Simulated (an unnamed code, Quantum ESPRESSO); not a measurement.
# KNaICl (P4/mmm): third-order response, part 2 of 3

Aim: Raman and infrared lines of KNaICl (P4/mmm).

Quantum ESPRESSO 8.0 development, patched; DFT LDA, scalar-relativistic, plane waves, PseudoDojo norm-conserving pseudopotentials.

So far. Step 2 (A probe with smearing): A gap of 3.7 eV opens on this mesh, so the crystal is taken as an insulator; the start stands at -2.1 GPa. Step 4 (Ground state): The cell stands at -0.10 GPa, close enough for phonons. The relaxed cell has a = 4.323, c = 6.495 Å (conventional setting).

### 5. Linear response at Γ

At q = 0 one unit cell holds all displacements; symmetry groups them into irreducible representations that are solved one by one. The response to a field gives ε∞ and the Born charges, which polar modes need. Third-order response adds the Raman tensors.

The input, ph.in:

```
phonons
&inputph
   prefix = 'x'
   outdir = './tmp'
   fildyn = 'g.dyn'
   tr2_ph = 1.0d-18
   epsil = .true.
   lraman = .true.
   elop = .true.
/
0.000000000 0.000000000 0.000000000
```

The run is started by

```sh
> OMP_NUM_THREADS=1 mpirun -n 8 ph.x -nk 8 -in ph.in > ph.out
```

Log:

```text
[banners, grids, parts of the stress and lines that vanish by symmetry left out]
[banner, memory and clock lines left out]
Program PHONON v.8.0dev

[...]
(   1q-points):
[...]
Exchange-correlation= PW
                           (   1   4   0   0   0   0   0)
[...]
kinetic-energy cut-off    =      76.0000  Ry
     charge density cut-off    =     304.0000  Ry
     convergence threshold     =      1.0E-18
[...]
Exchange-correlation= PW
                           (   1   4   0   0   0   0   0)
[...]
q = (   0.0000000   0.0000000   0.0000000 )
     17 Sym.Ops. (with q -> -q+G )
     G cutoff =  513.9624  (  73269 G-vectors)     FFT grid: ( 45, 45, 72)
     number of k points=    18
[...]
Mode symmetry, D_4h(4/mmm) point group:
[...]
Dielectric constant
[...]
End of electric fields calculation
          Dielectric constant in cartesian axis
          (       3.081281277       0.000000000       0.000000000 )
          (       0.000000000       3.081281277       0.000000000 )
          (       0.000000000       0.000000000       2.922953300 )
          Effective charges (d Force / dE) in cartesian axis without acoustic sum rule applied (asr)
           atom    1  K     Mean Z*:        1.09358
      Ex  (        1.09343        0.00000        0.00000 )
      Ey  (        0.00000        1.09343        0.00000 )
      Ez  (        0.00000        0.00000        1.09388 )
           atom    2  Na    Mean Z*:        1.14325
      Ex  (        1.21434        0.00000        0.00000 )
      Ey  (        0.00000        1.21434        0.00000 )
      Ez  (        0.00000        0.00000        1.00108 )
           atom    3  I     Mean Z*:       -1.06985
      Ex  (       -1.21000        0.00000        0.00000 )
      Ey  (        0.00000       -1.21000        0.00000 )
      Ez  (        0.00000        0.00000       -0.78953 )
           atom    4  Cl    Mean Z*:       -1.23366
      Ex  (       -1.19690        0.00000        0.00000 )
      Ey  (        0.00000       -1.19690        0.00000 )
      Ez  (        0.00000        0.00000       -1.30717 )
          Effective charges Sum: Mean:       -0.06667
[...]
Effective charges (d Force / dE) in cartesian axis with asr applied:
           atom    1  K     Mean Z*:        1.11025
[...]
atom    2  Na    Mean Z*:        1.15992
[...]
atom    3  I     Mean Z*:       -1.05318
[...]
atom    4  Cl    Mean Z*:       -1.21699
[...]
Dielectric constant from finite-differences
          (       3.081242062       0.000000000       0.000000000 )
          (       0.000000000       3.081242062       0.000000000 )
          (       0.000000000       0.000000000       2.922921190 )
[...]
(       0.000000000       0.000000000       0.000000000 )
          (       0.000000000       0.000000000       0.000000000 )
          (       0.000000000       0.000000000       0.000000000 )
          (       0.000000000       0.000000000      -0.000000000 )
          (       0.000000000       0.000000000       0.000000000 )
          (       0.000000000       0.000000000       0.000000000 )
          (       0.000000000      -0.000000000       0.000000000 )
          (       0.000000000       0.000000000       0.000000000 )
[...]
(       0.000000000       0.000000000       0.000000000 )
          (      -0.000000000       0.000000000       0.000000000 )
          (       0.000000000       0.000000000       0.000000000 )
          (       0.000000000       0.000000000       0.000000000 )
          (       0.000000000       0.000000000       0.000000000 )
[...]
Representation #   1 mode #   1
[...]
End of self-consistent calculation
     Convergence has been achieved
     Representation #   2 mode #   2
[...]
End of self-consistent calculation
     Convergence has been achieved
     Representation #   3 mode #   3
[...]
End of self-consistent calculation
     Convergence has been achieved
     Representation #   4 mode #   4
[...]
End of self-consistent calculation
     Convergence has been achieved
     Representation #   5 modes #   5   6
[...]
End of self-consistent calculation
     Convergence has been achieved
     Representation #   6 modes #   7   8
[...]
End of self-consistent calculation
     Convergence has been achieved
     Representation #   7 modes #   9  10
[...]
End of self-consistent calculation
     Convergence has been achieved
     Representation #   8 modes #  11  12
[...]
End of self-consistent calculation
     Convergence has been achieved
[...]
Dielectric constant in cartesian axis
          (       3.081281277       0.000000000       0.000000000 )
          (       0.000000000       3.081281277       0.000000000 )
          (       0.000000000       0.000000000       2.922953300 )
          Effective charges (d Force / dE) in cartesian axis without acoustic sum rule applied (asr)
           atom    1  K     Mean Z*:        1.09358
      Ex  (        1.09343        0.00000        0.00000 )
      Ey  (        0.00000        1.09343        0.00000 )
      Ez  (        0.00000        0.00000        1.09388 )
           atom    2  Na    Mean Z*:        1.14325
      Ex  (        1.21434        0.00000        0.00000 )
      Ey  (        0.00000        1.21434        0.00000 )
      Ez  (        0.00000        0.00000        1.00108 )
           atom    3  I     Mean Z*:       -1.06985
      Ex  (       -1.21000        0.00000        0.00000 )
      Ey  (        0.00000       -1.21000        0.00000 )
      Ez  (        0.00000        0.00000       -0.78953 )
           atom    4  Cl    Mean Z*:       -1.23366
      Ex  (       -1.19690        0.00000        0.00000 )
      Ey  (        0.00000       -1.19690        0.00000 )
      Ez  (        0.00000        0.00000       -1.30717 )
          Effective charges Sum: Mean:       -0.06667
[...]
Effective charges (d Force / dE) in cartesian axis with asr applied:
           atom    1  K     Mean Z*:        1.11025
[...]
atom    2  Na    Mean Z*:        1.15992
[...]
atom    3  I     Mean Z*:       -1.05318
[...]
atom    4  Cl    Mean Z*:       -1.21699
[...]
q = (    0.000000000   0.000000000   0.000000000 )
[...]
freq (    1) =      -2.921881 [THz] =     -97.463460 [cm-1]
     freq (    2) =       0.264614 [THz] =       8.826566 [cm-1]
     freq (    3) =       0.346737 [THz] =      11.565898 [cm-1]
     freq (    4) =       0.346737 [THz] =      11.565898 [cm-1]
     freq (    5) =       1.119345 [THz] =      37.337320 [cm-1]
     freq (    6) =       1.119345 [THz] =      37.337320 [cm-1]
     freq (    7) =       2.407497 [THz] =      80.305455 [cm-1]
     freq (    8) =       4.634755 [THz] =     154.598796 [cm-1]
     freq (    9) =       4.634755 [THz] =     154.598796 [cm-1]
     freq (   10) =       4.985907 [THz] =     166.311951 [cm-1]
     freq (   11) =       4.985907 [THz] =     166.311951 [cm-1]
     freq (   12) =       5.156786 [THz] =     172.011854 [cm-1]
[...]
Mode symmetry, D_4h(4/mmm) point group:
     freq (   1-   1) =        -97.5  [cm-1]   --> A_2u X_4' M_4'  I
     freq (   2-   2) =          8.8  [cm-1]   --> A_2u X_4' M_4'  I
     freq (   3-   4) =         11.6  [cm-1]   --> E_u  X_5' M_5'  I
     freq (   5-   6) =         37.3  [cm-1]   --> E_u  X_5' M_5'  I
     freq (   7-   7) =         80.3  [cm-1]   --> A_2u X_4' M_4'  I
     freq (   8-   9) =        154.6  [cm-1]   --> E_u  X_5' M_5'  I
     freq (  10-  11) =        166.3  [cm-1]   --> E_u  X_5' M_5'  I
     freq (  12-  12) =        172.0  [cm-1]   --> A_2u X_4' M_4'  I
```

Read from the output:

- miss of the charge sum rule: 0.09913 e
- largest acoustic frequency at the zone centre before the sum rule: 11.57 cm⁻¹
- highest optical zone-centre mode (no LO-TO term): 172.0 cm⁻¹
- lowest optical zone-centre mode: -97.46 cm⁻¹
- mean high-frequency dielectric constant: 3.029
- largest Born charge in size (third of the trace): 1.234 e

Born charge (rows field, columns displacement), before the sum rule (e), principal values of the symmetric part by kind of site:

| atom | atoms with these values | low | middle | high | mean |
| --- | --- | --- | --- | --- | --- |
| K1 | 1 | 1.09 | 1.09 | 1.09 | 1.09 |
| Na2 | 1 | 1.00 | 1.21 | 1.21 | 1.14 |
| I3 | 1 | -1.21 | -1.21 | -0.79 | -1.07 |
| Cl4 | 1 | -1.31 | -1.20 | -1.20 | -1.23 |

In full for Na2:

```
1.21 0.00 0.00
0.00 1.21 0.00
0.00 0.00 1.00
```

High-frequency dielectric tensor:

```
3.08 0.00 0.00
0.00 3.08 0.00
0.00 0.00 2.92
```

The acoustic modes at Γ come out as far as 11.6 cm⁻¹ from zero, where they should vanish, a sizeable error of basis and grid; the Born charges miss their sum rule by 0.099 e, too much: mesh or cutoff is short for the field response. The lowest optical mode is imaginary, 97i cm⁻¹, an instability at this level and on this k mesh.

### 6. Modes with the sum rule

A rigid shift of the crystal must cost nothing, but grids and finite bases break this; the acoustic sum rule is imposed before the matrix is diagonalised again. With Born charges the intensities follow; a static dielectric tensor has no meaning with imaginary modes.

The input, dynmat.in:

```
&input
   fildyn = 'g.dyn'
   asr = 'crystal'
   fileig = 'dynmat.eig'
   lperm = .true.
/
```

The run is started by

```sh
> dynmat.x -in dynmat.in > dynmat.out
```

Log:

```text
[banner, memory and clock lines left out]
Program DYNMAT v.8.0dev

     Reading Dynamical Matrix from file g.dyn
     ...Force constants read
     ...epsilon and Z* read
     ...Raman cross sections read
     Acoustic Sum Rule: || Z*(ASR) - Z*(orig)|| =    7.010616E-02
     Acoustic Sum Rule: ||dyn(ASR) - dyn(orig)||=    2.436540E-03
     A direction for q was not specified:TO-LO splitting will be absent

     Polarizability (A^3 units)
     multiply by 0.596599 for Clausius-Mossotti correction (not under assume_isolated = 'mt')
        20.104987    0.000000    0.000000
         0.000000   20.104987    0.000000
         0.000000    0.000000   18.575554

     IR activities are in (D/A)^2/amu units

# mode   [cm-1]    [THz]      IR
    1    -97.95   -2.9366    2.0881
    2     -0.00   -0.0000    0.0000
    3     -0.00   -0.0000    0.0000
    4      0.00    0.0000    0.0000
    5     38.31    1.1485    0.0255
    6     38.31    1.1485    0.0255
    7     79.66    2.3883    0.0601
    8    154.58    4.6341    1.2387
    9    154.58    4.6341    1.2387
   10    165.04    4.9477    2.1640
   11    165.04    4.9477    2.1640
   12    172.06    5.1583    0.7895

Electronic dielectric permittivity tensor (relative, adimensional)
         3.081281    0.000000    0.000000
         0.000000    3.081281    0.000000
         0.000000    0.000000    2.922953

 ... with zone-center polar mode contributions
         5.693593   -0.000000    0.000000
         0.000000    5.693593    0.000000
         0.000000    0.000000    3.557807

[end of the log left out, with the tail of the file of modes that dynmat.x writes under the same name]
```

This step gave:

- highest optical zone-centre mode (no LO-TO term): 172.1 cm⁻¹
- lowest optical zone-centre mode: -97.95 cm⁻¹

Unit eigenvectors of the mass-weighted matrix after the sum rule; no LO-TO term. Modes at Γ, with each element's share of the kinetic energy (negative means imaginary):

| mode | frequency (cm⁻¹) | K % | Na % | I % | Cl % |
| --- | --- | --- | --- | --- | --- |
| 1 | -98.0 | 0 | 68 | 0 | 32 |
| 2 | 0.0 | 17 | 10 | 57 | 16 |
| 3 | 0.0 | 17 | 10 | 57 | 16 |
| 4 | 0.0 | 17 | 10 | 57 | 16 |
| 5 | 38.3 | 41 | 2 | 31 | 26 |
| 6 | 38.3 | 41 | 2 | 31 | 26 |
| 7 | 79.7 | 2 | 21 | 25 | 52 |
| 8 | 154.6 | 42 | 1 | 1 | 57 |
| 9 | 154.6 | 42 | 1 | 1 | 57 |
| 10 | 165.0 | 0 | 87 | 12 | 2 |
| 11 | 165.0 | 0 | 87 | 12 | 2 |
| 12 | 172.1 | 81 | 1 | 18 | 0 |

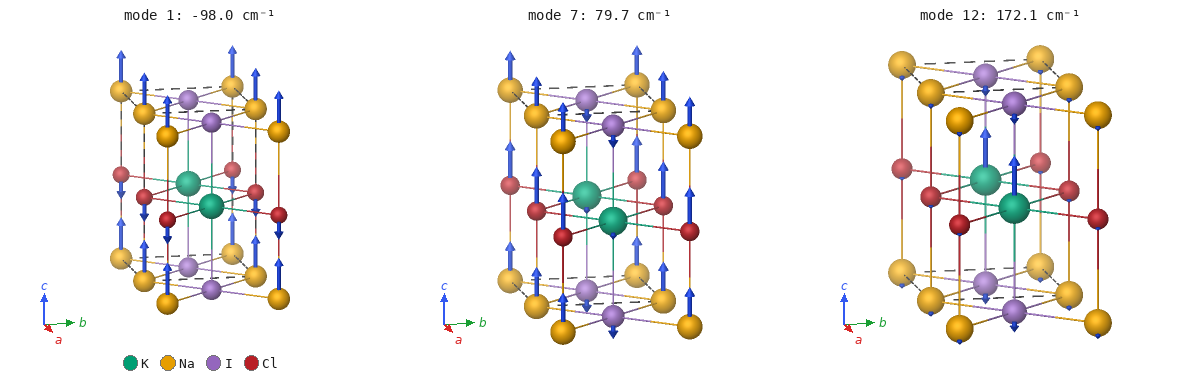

Displacement patterns of modes 1, 7 and 12 at Γ; arrows are exaggerated. 2×1×1 cells are drawn. Some periodic images of atoms are drawn too.

Degenerate modes summed, no LO-TO term; imaginary modes left out. Lines of the infrared spectrum (strongest = 100):

| position (cm⁻¹) | lines merged | IR intensity, relative |
| --- | --- | --- |
| 38 | 2 | 1.2 |
| 80 | 1 | 1.4 |
| 155 | 2 | 57 |
| 165 | 2 | 100 |
| 172 | 1 | 18 |

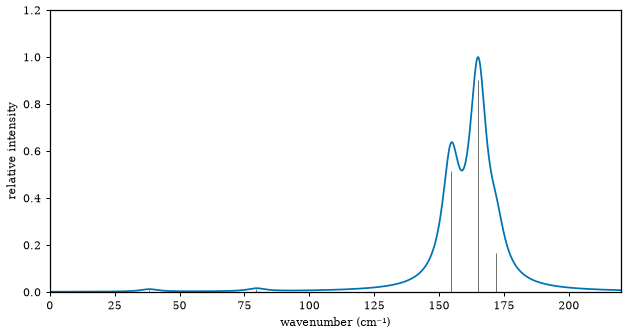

The infrared spectrum, broadened with Lorentzians of width 8 cm⁻¹; bars mark the lines.

The rule also moves an optical mode by 1.3 cm⁻¹.

### 7. Sum rules set otherwise: a sum rule for molecules or wires on a crystal

This rule also removes rotations, which suits molecules and not a crystal; it is tried to see the harm.

The input, dynmat.in:

```
&input
   fildyn = 'g.dyn'
   asr = 'zero-dim'
   fileig = 'dynmat.eig'
   lperm = .true.
/
```

The run is started by

```sh
> dynmat.x -in dynmat.in > dynmat.out
```

Log:

```text
[banner, memory and clock lines left out]
Program DYNMAT v.8.0dev

     Reading Dynamical Matrix from file g.dyn
     ...Force constants read
     ...epsilon and Z* read
     ...Raman cross sections read
     Warning: this looks like a crystal, not a molecule in a box: use asr = 'crystal'
     Acoustic Sum Rule: || Z*(ASR) - Z*(orig)|| =    2.218193E-01
     Acoustic Sum Rule: ||dyn(ASR) - dyn(orig)||=    7.636340E-02
     Message from routine dynmat:
     WARNING: the charges keep any dipole. Ignore the strengths of the modes set to zero; with q typed a rigid rotation may get a frequency
     A direction for q was not specified:TO-LO splitting will be absent

     Polarizability (A^3 units)
     multiply by 0.596599 for Clausius-Mossotti correction (not under assume_isolated = 'mt')
        20.104987    0.000000    0.000000
         0.000000   20.104987    0.000000
         0.000000    0.000000   18.575554

     IR activities are in (D/A)^2/amu units

# mode   [cm-1]    [THz]      IR
    1    -96.40   -2.8899    2.1425
    2     -0.00   -0.0000    0.0001
    3     -0.00   -0.0000    0.0006
    4     -0.00   -0.0000    0.0000
    5     -0.00   -0.0000    0.0001
    6      0.00    0.0000    0.0007
    7      0.00    0.0000    0.0020
    8     62.31    1.8681    0.0949
    9    154.22    4.6234    1.8331
   10    154.38    4.6283    3.4304
   11    162.39    4.8685    1.3248
   12    170.40    5.1085    0.9461

Electronic dielectric permittivity tensor (relative, adimensional)
         3.081281    0.000000    0.000000
         0.000000    3.081281    0.000000
         0.000000    0.000000    2.922953

 ... with zone-center polar mode contributions
         5.612677    0.002592    0.114503
         0.002592    5.612677    0.114503
         0.114503    0.114503    3.627511

[end of the log left out, with the tail of the file of modes that dynmat.x writes under the same name]
```

The run ended normally, but on settings that are not sound.

The fault: a sum rule for molecules or wires on a crystal; 3 optical modes are projected out to zero frequency, as if they were rotations.

For a crystal the rule has to be 'simple' or 'crystal'.

Zone-centre frequencies as printed; negative means imaginary. Modes:

| mode | frequency (cm⁻¹) |
| --- | --- |
| 1 | -96.4 |
| 2 | 0 |
| 3 | 0 |
| 4 | 0 |
| 5 | 0 |
| 6 | 0 |
| 7 | 0 |
| 8 | 62.31 |
| 9 | 154.2 |
| 10 | 154.4 |
| 11 | 162.4 |
| 12 | 170.4 |

### 8. Sum rules set otherwise (asr simple)

The rule can be imposed in more than one way; the choices should agree where the raw error is small.

The input, dynmat.in:

```
&input
   fildyn = 'g.dyn'
   asr = 'simple'
   fileig = 'dynmat.eig'
   lperm = .true.
/
```

The run is started by

```sh
> dynmat.x -in dynmat.in > dynmat.out
```

Log:

```text
[banner, memory and clock lines left out]
Program DYNMAT v.8.0dev

     Reading Dynamical Matrix from file g.dyn
     ...Force constants read
     ...epsilon and Z* read
     ...Raman cross sections read
     A direction for q was not specified:TO-LO splitting will be absent

     Polarizability (A^3 units)
     multiply by 0.596599 for Clausius-Mossotti correction (not under assume_isolated = 'mt')
        20.104987    0.000000    0.000000
         0.000000   20.104987    0.000000
         0.000000    0.000000   18.575554

     IR activities are in (D/A)^2/amu units

# mode   [cm-1]    [THz]      IR
    1    -99.99   -2.9977    2.0751
    2     -0.00   -0.0000    0.0000
    3     -0.00   -0.0000    0.0000
    4      0.00    0.0000    0.0000
    5     36.79    1.1030    0.0206
    6     36.79    1.1030    0.0206
    7     79.30    2.3774    0.0676
    8    154.56    4.6335    1.1709
    9    154.56    4.6335    1.1709
   10    162.61    4.8749    2.2368
   11    162.61    4.8749    2.2368
   12    172.00    5.1564    0.7950

Electronic dielectric permittivity tensor (relative, adimensional)
         3.081281    0.000000    0.000000
         0.000000    3.081281    0.000000
         0.000000    0.000000    2.922953

 ... with zone-center polar mode contributions
         5.695542   -0.000000   -0.000000
        -0.000000    5.695542    0.000000
        -0.000000    0.000000    3.584083

[end of the log left out, with the tail of the file of modes that dynmat.x writes under the same name]
```

Read from the output:

```
highest optical zone-centre mode (no LO-TO term) : 172 cm⁻¹
lowest optical zone-centre mode                  : -99.99 cm⁻¹
```

Zone-centre frequencies as printed; negative means imaginary. Modes:

| mode | frequency (cm⁻¹) |
| --- | --- |
| 1 | -99.99 |
| 2 | 0 |
| 3 | 0 |
| 4 | 0 |
| 5 | 36.79 |
| 6 | 36.79 |
| 7 | 79.3 |
| 8 | 154.6 |
| 9 | 154.6 |
| 10 | 162.6 |
| 11 | 162.6 |
| 12 | 172 |

Against the first rule no mode moves by more than 2.5 cm⁻¹.

### 9. The LO-TO splitting (1 0 0)

A longitudinal polar mode sets up a macroscopic field that stiffens it; the term hangs on the direction from which q goes to zero.

The input, dynmat.in:

```
&input
   fildyn = 'g.dyn'
   asr = 'crystal'
   fileig = 'dynmat.eig'
   q(1) = 1.0
   q(2) = 0.0
   q(3) = 0.0
/
```

The run is started by

```sh
> dynmat.x -in dynmat.in > dynmat.out
```

Log:

```text
[banner, memory and clock lines left out]
Program DYNMAT v.8.0dev

     Reading Dynamical Matrix from file g.dyn
     ...Force constants read
     ...epsilon and Z* read
     ...Raman cross sections read
     Acoustic Sum Rule: || Z*(ASR) - Z*(orig)|| =    7.010616E-02
     Acoustic Sum Rule: ||dyn(ASR) - dyn(orig)||=    2.436540E-03

     Polarizability (A^3 units)
     multiply by 0.596599 for Clausius-Mossotti correction (not under assume_isolated = 'mt')
        20.104987    0.000000    0.000000
         0.000000   20.104987    0.000000
         0.000000    0.000000   18.575554

     IR activities are in (D/A)^2/amu units

# mode   [cm-1]    [THz]      IR
    1    -97.95   -2.9366    2.0881
    2     -0.00   -0.0000    0.0000
    3     -0.00   -0.0000    0.0000
    4      0.00    0.0000    0.0000
    5     38.31    1.1485    0.0255
    6     39.35    1.1797    0.0079
    7     79.66    2.3883    0.0601
    8    154.58    4.6341    1.2387
    9    158.07    4.7387    0.0210
   10    165.04    4.9477    2.1640
   11    172.06    5.1583    0.7895
   12    213.57    6.4027    3.3993

[end of the log left out, with the tail of the file of modes that dynmat.x writes under the same name]
```

This step gave:

* highest mode moved by the LO-TO term: 213.6 cm⁻¹

Zone-centre frequencies as printed; negative means imaginary. Modes:

| mode | frequency (cm⁻¹) |
| --- | --- |
| 1 | -97.95 |
| 2 | 0 |
| 3 | 0 |
| 4 | 0 |
| 5 | 38.31 |
| 6 | 39.35 |
| 7 | 79.66 |
| 8 | 154.6 |
| 9 | 158.1 |
| 10 | 165 |
| 11 | 172.1 |
| 12 | 213.6 |

The field moves 3 modes; the highest of them now lies at 214 cm⁻¹, where the highest that moved away lay at 165.

### 10. The LO-TO splitting (0 0 1)

The input, dynmat.in:

```
&input
   fildyn = 'g.dyn'
   asr = 'crystal'
   fileig = 'dynmat.eig'
   q(1) = 0.0
   q(2) = 0.0
   q(3) = 1.0
/
```

The run is started by

```sh
> dynmat.x -in dynmat.in > dynmat.out
```

Log:

```text
[banner, memory and clock lines left out]
Program DYNMAT v.8.0dev

     Reading Dynamical Matrix from file g.dyn
     ...Force constants read
     ...epsilon and Z* read
     ...Raman cross sections read
     Acoustic Sum Rule: || Z*(ASR) - Z*(orig)|| =    7.010616E-02
     Acoustic Sum Rule: ||dyn(ASR) - dyn(orig)||=    2.436540E-03

     Polarizability (A^3 units)
     multiply by 0.596599 for Clausius-Mossotti correction (not under assume_isolated = 'mt')
        20.104987    0.000000    0.000000
         0.000000   20.104987    0.000000
         0.000000    0.000000   18.575554

     IR activities are in (D/A)^2/amu units

# mode   [cm-1]    [THz]      IR
    1     -0.00   -0.0000    0.0000
    2     -0.00   -0.0000    0.0000
    3      0.00    0.0000    0.0000
    4     25.19    0.7552    1.2172
    5     38.31    1.1485    0.0255
    6     38.31    1.1485    0.0255
    7     84.44    2.5315    0.2591
    8    154.58    4.6341    1.2387
    9    154.58    4.6341    1.2387
   10    165.04    4.9477    2.1640
   11    165.04    4.9477    2.1640
   12    190.40    5.7080    1.4614

[end of the log left out, with the tail of the file of modes that dynmat.x writes under the same name]
```

This step gave:

- highest mode moved by the LO-TO term: 190.4 cm⁻¹

Zone-centre frequencies as printed; negative means imaginary. Modes:

| mode | frequency (cm⁻¹) |
| --- | --- |
| 1 | 0 |
| 2 | 0 |
| 3 | 0 |
| 4 | 25.19 |
| 5 | 38.31 |
| 6 | 38.31 |
| 7 | 84.44 |
| 8 | 154.6 |
| 9 | 154.6 |
| 10 | 165 |
| 11 | 165 |
| 12 | 190.4 |

The field moves 3 modes; the highest of them now lies at 190 cm⁻¹, where the highest that moved away lay at 172.

(Continued in part 3 of 3.)

[Host names and launcher messages were left out of these logs when they were recorded.]

[Logs are printed without paths, hosts, clocks, repeated set-up lines and the standing remarks that a program may print on its own settings, such as how far it seeks lower states.]

[Hosts, paths, dates, database ids (printed as entryN), source tags and the programs' standing remarks are cut or masked in the printed files.]
